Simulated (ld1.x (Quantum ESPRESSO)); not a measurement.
# Pseudopotential generation for Rb

Rubidium (Rb, Z = 37), core [Ar] 3d10, reference valence 4s2 4p6 5s1 5p0, valence charge 9. Computed at this level: TM potential, PW91, scalar-relativistic, made with ld1.x (Quantum ESPRESSO) 7.5.

**The input**
```
 &input
   title='Rb', zed=37., rel=1, dft='PW91', iswitch=3,
   config='[Kr] 4d-2 5s1 5p0',
   nld=3, rlderiv=1.80, eminld=-4.0, emaxld=5.0, deld=0.02
 /
 &inputp
   pseudotype=2, tm=.true., lloc=2,
   nlcc=.false.,
   file_pseudopw='Rb.UPF', file_wfcaegen='ae.wfc', file_wfcncgen='nc.wfc', file_beta='beta', file_chi='chi'
 /
3
4S  1  0   2.00   0.00  1.65  1.65  0.0
4P  2  1   6.00   0.00  1.45  1.45  0.0
4D  3  2  -2.00  -0.04  1.60  1.60  0.0
 &test
   configts(1)='4s2 4p6 5s1 5p0'
 /
```

**Input of the test run**
```
 &input
   title='Rb', zed=37., rel=1, dft='PW91', iswitch=2,
   config='[Kr] 4d-2 5s1 5p0'
 /
 &test
   file_pseudo='Rb.UPF', nconf=6,
   configts(1)='4s2 4p6 5s1 5p0',
   configts(2)='4s2 4p6 5s0 5p0',
   configts(3)='4s2 4p6 5s0.5 5p0',
   configts(4)='4s2 4p6 5s0 5p1',
   configts(5)='4s2 4p5 5s1 5p0',
   configts(6)='4s1 4p6 5s1 5p0'
 /
```

Command:
```bash
ld1.x < Rb.in > Rb.out
```

**Output**
```
     Program LD1 v.7.5
     --------------------------- All-electron run ----------------------------

     Rb
     scalar relativistic calculation

     atomic number is 37.00
     dft =PW91   lsd =0 sic =0 latt =0  beta=0.20 tr2=1.0E-14
     Exchange-correlation= PW91
                           (   1   4   2   2   0   0   0)
     mesh =1219 r(mesh) = 100.89517 a.u. xmin = -7.00 dx = 0.01250
     1 Ry =  13.60569312 eV, c = 137.03599908

     n l     nl                  e(Ry)          e(Ha)          e(eV)
     1 0     1S 1( 2.00)     -1105.1477      -552.5738    -15036.3003
     2 0     2S 1( 2.00)      -147.6323       -73.8162     -2008.6401
     2 1     2P 1( 6.00)      -130.8924       -65.4462     -1780.8821
     3 0     3S 1( 2.00)       -21.9037       -10.9519      -298.0154
     3 1     3P 1( 6.00)       -16.5346        -8.2673      -224.9642
     4 0     4S 1( 2.00)        -2.3495        -1.1747       -31.9662
     4 1     4P 1( 6.00)        -1.1775        -0.5888       -16.0210
     3 2     3D 1(10.00)        -7.6505        -3.8252      -104.0902
     5 0     5S 1( 1.00)        -0.1647        -0.0824        -2.2410
     5 1     5P 1( 0.00)        -0.0568        -0.0284        -0.7733

     final scf error:  6.9E-15 reached in  27 iterations

     Etot =   -5963.571473 Ry,   -2981.785736 Ha,  -81138.523376 eV

     Ekin =    6107.589218 Ry,    3053.794609 Ha,   83097.984628 eV
     Encl =  -14370.836972 Ry,   -7185.418486 Ha, -195525.197760 eV
     Eh   =    2502.200786 Ry,    1251.100393 Ha,   34044.176028 eV
     Exc  =    -202.524506 Ry,    -101.262253 Ha,   -2755.486272 eV

     normalization and overlap integrals

     s(1S/1S) =  1.000000  <r> =   0.0403  <r2> =    0.0022  r(max) =   0.0264
     s(2S/2S) =  1.000000  <r> =   0.1778  <r2> =    0.0373  r(max) =   0.1498
     s(2P/2P) =  1.000000  <r> =   0.1551  <r2> =    0.0294  r(max) =   0.1196
     s(3S/3S) =  1.000000  <r> =   0.5106  <r2> =    0.2995  r(max) =   0.4500
     s(3P/3P) =  1.000000  <r> =   0.5188  <r2> =    0.3146  r(max) =   0.4444
     s(4S/4S) =  1.000000  <r> =   1.4545  <r2> =    2.4142  r(max) =   1.2543
     s(4P/4P) =  1.000000  <r> =   1.7252  <r2> =    3.4599  r(max) =   1.4213
     s(3D/3D) =  1.000000  <r> =   0.5253  <r2> =    0.3382  r(max) =   0.3922
     s(5S/5S) =  1.000000  <r> =   5.2578  <r2> =   31.8884  r(max) =   4.3780
     s(5P/5P) =  1.000000  <r> =   7.6995  <r2> =   68.3230  r(max) =   6.1354

     ------------------------ End of All-electron run ------------------------

     --------------------- Generating NC pseudopotential ---------------------

      Generating local pot.: lloc=2, matching radius rcloc =   1.6000

      Wfc   4S  rcut= 1.631  Using Troullier-Martins method

      Wfc   4P  rcut= 1.439  Using Troullier-Martins method

     ------------------- End of pseudopotential generation -------------------

     --------------------------- All-electron run ----------------------------

     Rb
     scalar relativistic calculation

     atomic number is 37.00
     dft =PW91   lsd =0 sic =0 latt =0  beta=0.20 tr2=1.0E-14
     Exchange-correlation= PW91
                           (   1   4   2   2   0   0   0)
     mesh =1219 r(mesh) = 100.89517 a.u. xmin = -7.00 dx = 0.01250
     1 Ry =  13.60569312 eV, c = 137.03599908

     n l     nl                  e(Ry)          e(Ha)          e(eV)
     1 0     1S 1( 2.00)     -1105.1477      -552.5738    -15036.3003
     2 0     2S 1( 2.00)      -147.6323       -73.8162     -2008.6401
     2 1     2P 1( 6.00)      -130.8924       -65.4462     -1780.8821
     3 0     3S 1( 2.00)       -21.9037       -10.9519      -298.0154
     3 1     3P 1( 6.00)       -16.5346        -8.2673      -224.9642
     4 0     4S 1( 2.00)        -2.3495        -1.1747       -31.9662
     4 1     4P 1( 6.00)        -1.1775        -0.5888       -16.0210
     3 2     3D 1(10.00)        -7.6505        -3.8252      -104.0902
     5 0     5S 1( 1.00)        -0.1647        -0.0824        -2.2410
     5 1     5P 1( 0.00)        -0.0568        -0.0284        -0.7733

     final scf error:  6.9E-15 reached in  27 iterations

     Etot =   -5963.571473 Ry,   -2981.785736 Ha,  -81138.523376 eV

     Ekin =    6107.589218 Ry,    3053.794609 Ha,   83097.984628 eV
     Encl =  -14370.836972 Ry,   -7185.418486 Ha, -195525.197760 eV
     Eh   =    2502.200786 Ry,    1251.100393 Ha,   34044.176028 eV
     Exc  =    -202.524506 Ry,    -101.262253 Ha,   -2755.486272 eV

     normalization and overlap integrals

     s(1S/1S) =  1.000000  <r> =   0.0403  <r2> =    0.0022  r(max) =   0.0264
     s(2S/2S) =  1.000000  <r> =   0.1778  <r2> =    0.0373  r(max) =   0.1498
     s(2P/2P) =  1.000000  <r> =   0.1551  <r2> =    0.0294  r(max) =   0.1196
     s(3S/3S) =  1.000000  <r> =   0.5106  <r2> =    0.2995  r(max) =   0.4500
     s(3P/3P) =  1.000000  <r> =   0.5188  <r2> =    0.3146  r(max) =   0.4444
     s(4S/4S) =  1.000000  <r> =   1.4545  <r2> =    2.4142  r(max) =   1.2543
     s(4P/4P) =  1.000000  <r> =   1.7252  <r2> =    3.4599  r(max) =   1.4213
     s(3D/3D) =  1.000000  <r> =   0.5253  <r2> =    0.3382  r(max) =   0.3922
     s(5S/5S) =  1.000000  <r> =   5.2578  <r2> =   31.8884  r(max) =   4.3780
     s(5P/5P) =  1.000000  <r> =   7.6995  <r2> =   68.3230  r(max) =   6.1354

     ------------------------ End of All-electron run ------------------------

     Computing logarithmic derivative in   1.79114
     Message from routine run_pseudo:
     Warning: convergence not achieved
     Computing logarithmic derivative in   1.79114
     Computing the partial wave expansion
     R is outside the sphere for l=    0 j= 0.00
     R is outside the sphere for l=    1 j= 0.00
       no projector for channel:   2

     ---------------------- Testing the pseudopotential ----------------------

     Rb
     scalar relativistic calculation

     atomic number is 37.00   valence charge is  9.00
     dft =PW91   lsd =0 sic =0 latt =0  beta=0.20 tr2=1.0E-14
     mesh =1219 r(mesh) = 100.89517 xmin = -7.00 dx = 0.01250

     n l     nl             e AE (Ry)        e PS (Ry)    De AE-PS (Ry)
     1 0     4S   1( 2.00)       -2.34948       -2.34949        0.00001
     2 1     4P   1( 6.00)       -1.17752       -1.17753        0.00001
     2 0     5S   1( 1.00)       -0.16471       -0.16322       -0.00149
     3 1     5P   1( 0.00)       -0.05684       -0.05670       -0.00014

     eps = 1.7E-10  iter =201

     Etot =   -5963.571473 Ry,   -2981.785736 Ha,  -81138.523376 eV
     Etotps =   -48.221537 Ry,     -24.110769 Ha,    -656.087435 eV

     Ekin =      14.184866 Ry,       7.092433 Ha,     192.994930 eV
     Encl =     -96.226634 Ry,     -48.113317 Ha,   -1309.230052 eV
     Ehrt =      38.453757 Ry,      19.226878 Ha,     523.190011 eV
     Ecxc =      -7.337272 Ry,      -3.668636 Ha,     -99.828671 eV
     Epseu=       2.703747 Ry,       1.351873 Ha,      36.786348 eV

     ---------------------- End of pseudopotential test ----------------------
```

**Output of the test run (extracts)**
```
     ---------------------- Testing the pseudopotential ----------------------

     Rb
     scalar relativistic calculation

     atomic number is 37.00   valence charge is  9.00
     dft =PW91   lsd =0 sic =0 latt =0  beta=0.20 tr2=1.0E-14
     mesh =1219 r(mesh) = 100.89517 xmin = -7.00 dx = 0.01250

     n l     nl             e AE (Ry)        e PS (Ry)    De AE-PS (Ry)
     1 0     4S   1( 2.00)       -2.34948       -2.34949        0.00001
     2 1     4P   1( 6.00)       -1.17752       -1.17753        0.00001
     2 0     5S   1( 1.00)       -0.16471       -0.16322       -0.00149
     3 1     5P   1( 0.00)       -0.05684       -0.05670       -0.00014

     eps = 8.9E-11  iter =201

     Etot =   -5963.571473 Ry,   -2981.785736 Ha,  -81138.523376 eV
     Etotps =   -48.221537 Ry,     -24.110769 Ha,    -656.087435 eV

     Ekin =      14.184866 Ry,       7.092433 Ha,     192.994930 eV
     Encl =     -96.226634 Ry,     -48.113317 Ha,   -1309.230052 eV
     Ehrt =      38.453757 Ry,      19.226878 Ha,     523.190011 eV
     Ecxc =      -7.337272 Ry,      -3.668636 Ha,     -99.828671 eV
     Epseu=       2.703747 Ry,       1.351873 Ha,      36.786348 eV

     ---------------------- End of pseudopotential test ----------------------

     ---------------------- Testing the pseudopotential ----------------------

     Rb
     scalar relativistic calculation

     atomic number is 37.00   valence charge is  9.00
     dft =PW91   lsd =0 sic =0 latt =0  beta=0.20 tr2=1.0E-14
     mesh =1219 r(mesh) = 100.89517 xmin = -7.00 dx = 0.01250

     n l     nl             e AE (Ry)        e PS (Ry)    De AE-PS (Ry)
     1 0     4S   1( 2.00)       -2.77164       -2.76899       -0.00265
     2 1     4P   1( 6.00)       -1.59583       -1.59334       -0.00249
     2 0     5S   1( 0.00)       -0.45485       -0.45074       -0.00411
     3 1     5P   1( 0.00)       -0.26718       -0.26557       -0.00161

     eps = 4.3E-11  iter =201

     Etot =   -5963.263888 Ry,   -2981.631944 Ha,  -81134.338477 eV
     Etotps =   -47.916486 Ry,     -23.958243 Ha,    -651.937003 eV
     dEtot_ae =       0.307584 Ry
     dEtot_ps =       0.305051 Ry,   Delta E=       0.002533 Ry

     Ekin =      14.050717 Ry,       7.025358 Ha,     191.169739 eV
     Encl =     -92.421950 Ry,     -46.210975 Ha,   -1257.464690 eV
     Ehrt =      34.922861 Ry,      17.461430 Ha,     475.149728 eV
     Ecxc =      -7.131792 Ry,      -3.565896 Ha,     -97.032980 eV
     Epseu=       2.663679 Ry,       1.331840 Ha,      36.241199 eV

     ---------------------- End of pseudopotential test ----------------------

     ---------------------- Testing the pseudopotential ----------------------

     Rb
     scalar relativistic calculation

     atomic number is 37.00   valence charge is  9.00
     dft =PW91   lsd =0 sic =0 latt =0  beta=0.20 tr2=1.0E-14
     mesh =1219 r(mesh) = 100.89517 xmin = -7.00 dx = 0.01250

     n l     nl             e AE (Ry)        e PS (Ry)    De AE-PS (Ry)
     1 0     4S   1( 2.00)       -2.54514       -2.54400       -0.00114
     2 1     4P   1( 6.00)       -1.37195       -1.37086       -0.00109
     2 0     5S   1( 0.50)       -0.30117       -0.29868       -0.00249
     3 1     5P   1( 0.00)       -0.16547       -0.16486       -0.00061

     eps = 2.8E-11  iter =201

     Etot =   -5963.455671 Ry,   -2981.727835 Ha,  -81136.947806 eV
     Etotps =   -48.106699 Ry,     -24.053349 Ha,    -654.524978 eV
     dEtot_ae =       0.115802 Ry
     dEtot_ps =       0.114838 Ry,   Delta E=       0.000964 Ry

     Ekin =      14.135228 Ry,       7.067614 Ha,     192.319571 eV
     Encl =     -94.466488 Ry,     -47.233244 Ha,   -1285.282048 eV
     Ehrt =      36.773357 Ry,      18.386679 Ha,     500.327011 eV
     Ecxc =      -7.238599 Ry,      -3.619300 Ha,     -98.486158 eV
     Epseu=       2.689804 Ry,       1.344902 Ha,      36.596645 eV

     ---------------------- End of pseudopotential test ----------------------

     ---------------------- Testing the pseudopotential ----------------------

     Rb
     scalar relativistic calculation

     atomic number is 37.00   valence charge is  9.00
     dft =PW91   lsd =0 sic =0 latt =0  beta=0.20 tr2=1.0E-14
     mesh =1219 r(mesh) = 100.89517 xmin = -7.00 dx = 0.01250

     n l     nl             e AE (Ry)        e PS (Ry)    De AE-PS (Ry)
     1 0     4S   1( 2.00)       -2.45599       -2.45446       -0.00154
     2 1     4P   1( 6.00)       -1.28177       -1.28038       -0.00139
     2 0     5S   1( 0.00)       -0.21393       -0.21161       -0.00233
     3 1     5P   1( 1.00)       -0.09933       -0.09872       -0.00061

     eps = 7.0E-11  iter =201

     Etot =   -5963.460446 Ry,   -2981.730223 Ha,  -81137.012778 eV
     Etotps =   -48.112051 Ry,     -24.056025 Ha,    -654.597801 eV
     dEtot_ae =       0.111027 Ry
     dEtot_ps =       0.109486 Ry,   Delta E=       0.001541 Ry

     Ekin =      14.203221 Ry,       7.101611 Ha,     193.244669 eV
     Encl =     -95.266268 Ry,     -47.633134 Ha,   -1296.163601 eV
     Ehrt =      37.564447 Ry,      18.782223 Ha,     511.090335 eV
     Ecxc =      -7.278332 Ry,      -3.639166 Ha,     -99.026748 eV
     Epseu=       2.664880 Ry,       1.332440 Ha,      36.257545 eV

     ---------------------- End of pseudopotential test ----------------------

     ---------------------- Testing the pseudopotential ----------------------

     Rb
     scalar relativistic calculation

     atomic number is 37.00   valence charge is  9.00
     dft =PW91   lsd =0 sic =0 latt =0  beta=0.20 tr2=1.0E-14
     mesh =1219 r(mesh) = 100.89517 xmin = -7.00 dx = 0.01250

     n l     nl             e AE (Ry)        e PS (Ry)    De AE-PS (Ry)
     1 0     4S   1( 2.00)       -3.17666       -3.17954        0.00288
     2 1     4P   1( 5.00)       -1.96051       -1.96254        0.00203
     2 0     5S   1( 1.00)       -0.59491       -0.59101       -0.00390
     3 1     5P   1( 0.00)       -0.39076       -0.39013       -0.00063

     eps = 7.1E-12  iter =201

     Etot =   -5962.013435 Ry,   -2981.006718 Ha,  -81117.325192 eV
     Etotps =   -46.662171 Ry,     -23.331086 Ha,    -634.871182 eV
     dEtot_ae =       1.558038 Ry
     dEtot_ps =       1.559366 Ry,   Delta E=      -0.001328 Ry

     Ekin =      13.401292 Ry,       6.700646 Ha,     182.333873 eV
     Encl =     -88.125804 Ry,     -44.062902 Ha,   -1199.012647 eV
     Ehrt =      31.820399 Ry,      15.910200 Ha,     432.938585 eV
     Ecxc =      -6.547205 Ry,      -3.273603 Ha,     -89.079264 eV
     Epseu=       2.789146 Ry,       1.394573 Ha,      37.948271 eV

     ---------------------- End of pseudopotential test ----------------------

     ---------------------- Testing the pseudopotential ----------------------

     Rb
     scalar relativistic calculation

     atomic number is 37.00   valence charge is  9.00
     dft =PW91   lsd =0 sic =0 latt =0  beta=0.20 tr2=1.0E-14
     mesh =1219 r(mesh) = 100.89517 xmin = -7.00 dx = 0.01250

     n l     nl             e AE (Ry)        e PS (Ry)    De AE-PS (Ry)
     1 0     4S   1( 1.00)       -3.23062       -3.23446        0.00384
     2 1     4P   1( 6.00)       -2.00502       -2.00798        0.00296
     2 0     5S   1( 1.00)       -0.59972       -0.59555       -0.00417
     3 1     5P   1( 0.00)       -0.39270       -0.39209       -0.00061

     eps = 7.5E-11  iter =201

     Etot =   -5960.792577 Ry,   -2980.396289 Ha,  -81100.714577 eV
     Etotps =   -45.440375 Ry,     -22.720188 Ha,    -618.247803 eV
     dEtot_ae =       2.778895 Ry
     dEtot_ps =       2.781162 Ry,   Delta E=      -0.002266 Ry

     Ekin =      14.449929 Ry,       7.224965 Ha,     196.601301 eV
     Encl =     -87.127501 Ry,     -43.563751 Ha,   -1185.430045 eV
     Ehrt =      31.463437 Ry,      15.731719 Ha,     428.081872 eV
     Ecxc =      -6.483152 Ry,      -3.241576 Ha,     -88.207782 eV
     Epseu=       2.256912 Ry,       1.128456 Ha,      30.706853 eV

     ---------------------- End of pseudopotential test ----------------------
```

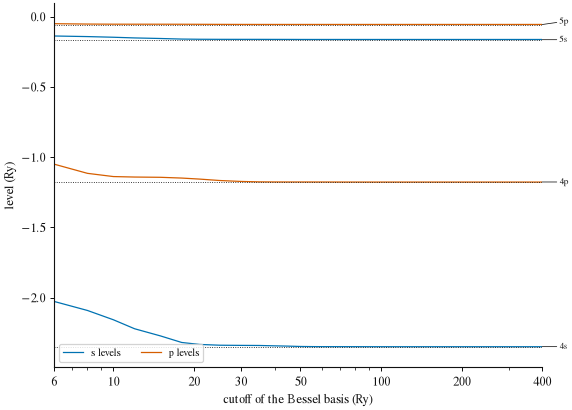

Figure 1. The pseudo-atom Hamiltonian at the reference potential is diagonalised in spherical Bessel functions (20 bohr box) up to the cutoff. Curves: the lowest levels of each channel that holds a bound state. Dotted lines: the all-electron valence levels.

- Ghost states: no ghost state below the valence levels in the s, p, d, f channels. The curves of the valence states settle on the dotted lines.
- All-electron valence levels: 4s: -2.35 Ry; 5s: -0.16 Ry; 4p: -1.18 Ry; 5p: -0.06 Ry.

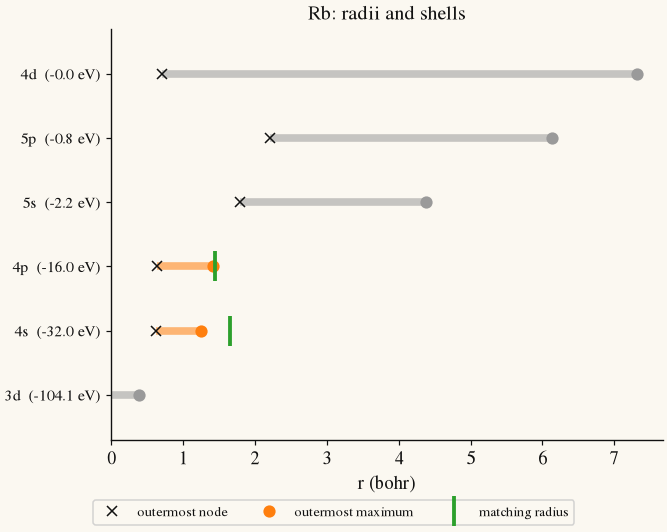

Figure 2. Outer shells of the all-electron reference atom: each bar runs from the outermost node (or the nucleus) to the outermost maximum of u(r); the tick is the radius chosen for the pseudo-wave. Shells without a tick have no pseudo-wave of their own. Levels, nodes and maxima are from ld1.x, scalar-relativistic.

- Radii against the shells: 4s: 1.65 bohr, outside the maximum; 4p: 1.45 bohr, outside the maximum.

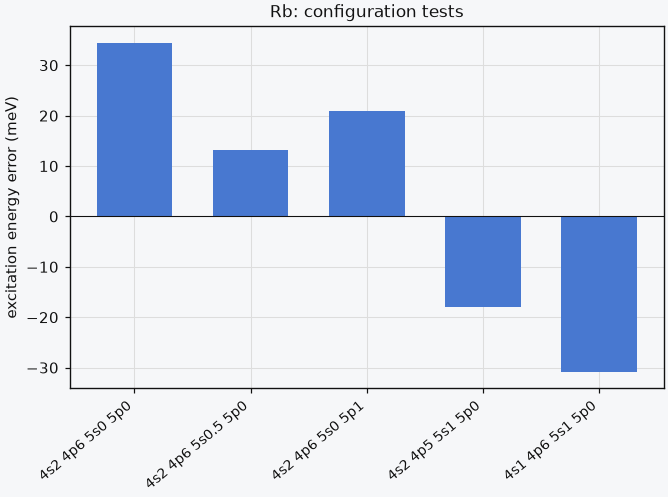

Figure 3. Errors, all-electron minus pseudo, of the energies of valence configurations relative to the unpolarised reference 4s2 4p6 5s1 5p0.

- Worst configuration: 4s2 4p6 5s0 5p0 (charge +1): the error is +34 meV on an all-electron energy of +4.18 eV relative to the reference, or 0.82 %.
- Errors in meV: 4s2 4p6 5s0 5p0: +34; 4s2 4p6 5s0.5 5p0: +13; 4s2 4p6 5s0 5p1: +21; 4s2 4p5 5s1 5p0: -18; 4s1 4p6 5s1 5p0: -31.
- Configurations within 10 meV and within 50 meV: 0 and 5 of 5.

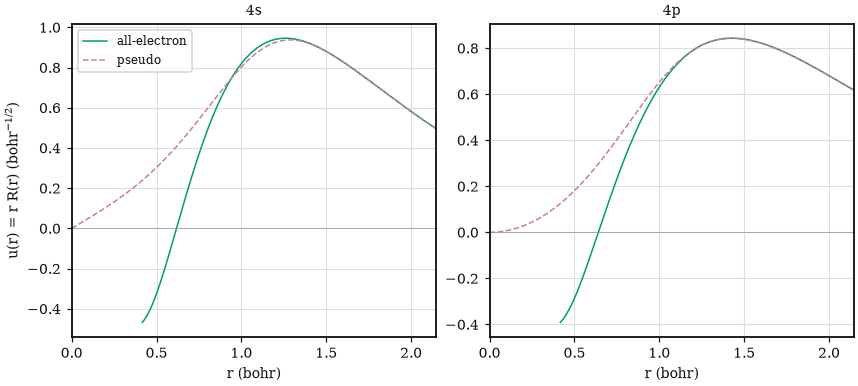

Figure 4. Partial waves u(r) = r R(r), all-electron (solid) and pseudo (dashed). The innermost oscillations of some all-electron curves aren't drawn. Reference configuration 4s2 4p6 5s1 5p0.

- Matching radii: 4s at 1.65 bohr; 4p at 1.45 bohr. The curves merge smoothly, so the plot gives these only roughly.
- Nodes of the pseudo-waves: 4s has no node; 4p has no node.
- Cutoffs needed: 50 Ry (loose) and 90 Ry (tight), as the cutoffs, on a coarse ladder, from which the occupation-weighted sum of valence levels, in a spherical-Bessel basis at the reference potential, stays within 10 and 1 mRy of its value at 400 Ry.

**Key numbers**

- outcome: generated
- cutoffs needed: 50 Ry and 90 Ry (the cutoffs, on a coarse ladder, from which the occupation-weighted sum of valence levels, in a spherical-Bessel basis at the reference potential, stays within 10 and 1 mRy of its value at 400 Ry); ghost states and empty shells don't enter this sum
- ghost test: no ghost state below the valence levels in the s, p, d, f channels (spherical-Bessel basis up to 400 Ry, 20 bohr box)
- largest excitation error: +34 meV (all-electron minus pseudo) for 4s2 4p6 5s0 5p0, out of 5 test configurations
- range over which the phases arctan(r u′/u) at the test radius agree within 0.05 rad (a looser test near the poles than one of phase shifts): s: up to about 4.3 Ry; p: over the whole range computed; d: over the whole range computed
- hardware: 1 CPU thread, shared host
- wall time: 2.8 s

**Remarks**

Warnings of the program, in the generation or the tests: convergence not achieved.
